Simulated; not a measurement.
# HfN/WSe2/NbC: predicting the current at a higher bias

**Method.** Plane waves with PAW datasets, PBE. The lower electrode is HfN (rock salt 111), the upper NbC (rock salt 111) and the barrier 9 atomic planes of WSe2 (3R layers), 21.6 Å between the electrodes' last planes; the interfaces come from a short slab relaxed first (with D3(BJ) where the barrier is layered). Density and potential are solved under bias with the ions held; a positive bias raises the lower lead's Fermi level. The zero-bias conductance is G₀ = 2.80e10 S/m². The mesh check is the change of the current on every other mesh point.

What is known so far:

| V (V) | J (ampere/m²) | J / G₀V | mesh check (%) | lead misfit (meV) |
| --- | --- | --- | --- | --- |
| −0.20 | −6.21e9 | 1.1078 | 6 | 70 |
| +0.20 | 5.54e9 | 0.9897 | 1 | 72 |

Q: Write J = G₀V (1 + aV + bV²), the first terms of a series in the bias, fix a and b from the two rows, and predict J at +0.5 V.

A: The odd part gives a = (0.9897 − 1.1078) / (2 × 0.2) = −0.295 V⁻¹, and the even part b = ((0.9897 + 1.1078) / 2 − 1) / 0.2² = 1.219 V⁻². At 0.5 V the bracket is 1 + (−0.148) + (0.305) = 1.157, so J = 1.62e10 ampere/m².

Check: The run gave 1.59e10 ampere/m² (J / G₀V = 1.135), with a mesh check of 1 %. The prediction is 1.02 times that, a miss under 10 %.

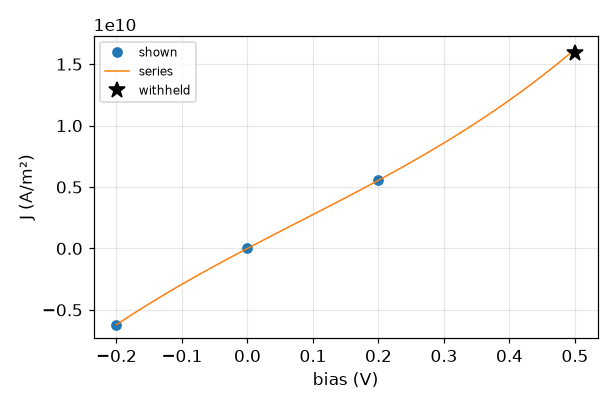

Series and withheld point.

Caveats: The interfaces are ideal, one cell wide, strained to a common net and relaxed from one registry with their symmetry kept. No spin-orbit coupling, phonons, disorder or image charges enter. The rows shown are chosen by tests on error estimates (under 100 to 120 %), lead steps (under 150 meV, though the program warns over 25), intact interfaces and, for fits, a steady trend in the rows shown; the data set holds 87 series of this kind, and not all pass.

Measured cost of this study's runs, whether or not they are used above (cutoff 420 eV), all on 4 threads of Arm Neoverse V1, shared host:

| run | level | formula | atoms | k-mesh | wall time |
| --- | --- | --- | --- | --- | --- |
| cell relaxation | PBE+D3(BJ) | HfN | 6 | 12×12×4 | 29 s |
| cell relaxation | PBE+D3(BJ) | NbC | 6 | 12×12×4 | 11 s |
| relaxation of atoms | PBE+D3(BJ) | HfNbWCSe2N | 14 | 8×8×1 | 2.1 min |
| SCF and current under bias | PBE | Hf8Nb9W3C8Se6N9 | 43 | 12×12×1 | 1.6 h |
